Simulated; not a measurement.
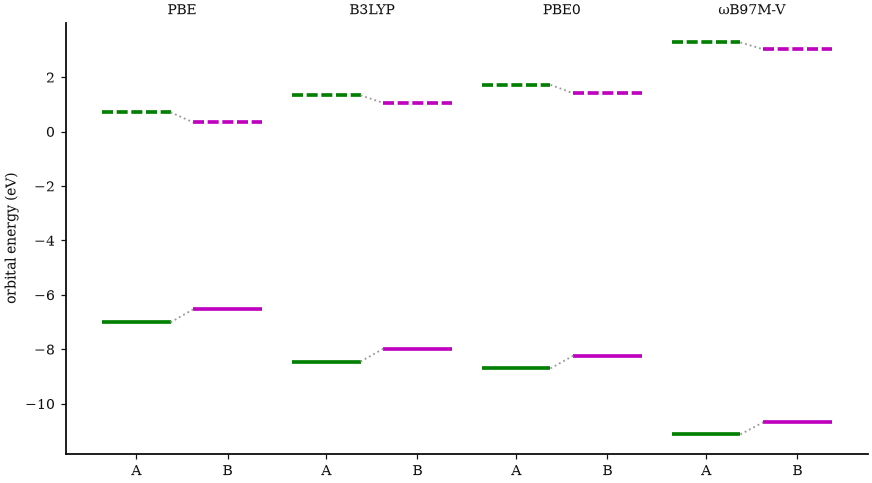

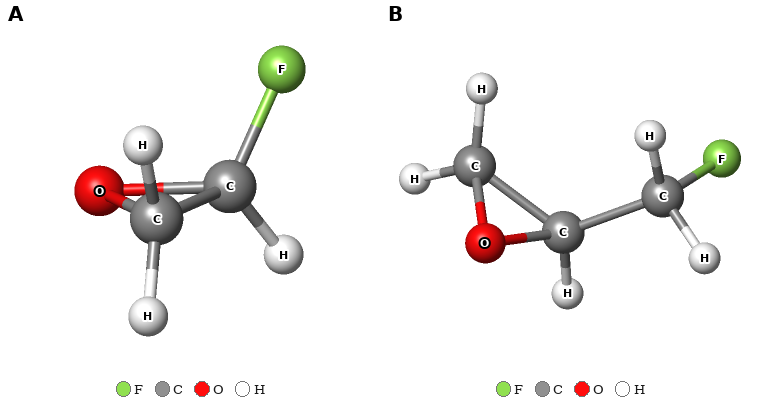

One change: A, C₂H₃FO (SMILES F[C@H]1CO1), becomes B, C₃H₅FO (SMILES FC[C@@H]1CO1). F on C is replaced by CH₂F (bound through C). HOMO (solid) and LUMO (dashed) computed in def2-TZVPP at PBE0-D4/def2-TZVP geometries, both minima by their frequencies, gas phase. Empty levels above zero depend strongly on the basis.

Question: What does the change do to HOMO and LUMO?

Answer: PBE: the HOMO rises by 0.48 eV, the LUMO falls by 0.38 eV, and the separation goes from 7.72 to 6.86 eV. B3LYP: the HOMO rises by 0.47 eV, the LUMO falls by 0.28 eV, and the separation goes from 9.79 to 9.03 eV. PBE0: the HOMO rises by 0.47 eV, the LUMO falls by 0.31 eV, and the separation goes from 10.42 to 9.64 eV. ωB97M-V: the HOMO rises by 0.45 eV, the LUMO falls by 0.25 eV, and the separation goes from 14.40 to 13.70 eV.

Question: Do the functionals agree on the effect?

Answer: They agree on the direction for both levels; the HOMO shift lies between 0.45 and 0.48 eV and the LUMO shift between −0.38 and −0.25 eV, while the separations themselves differ by up to 6.8 eV between functionals.

Note: one conformer of each flexible molecule.
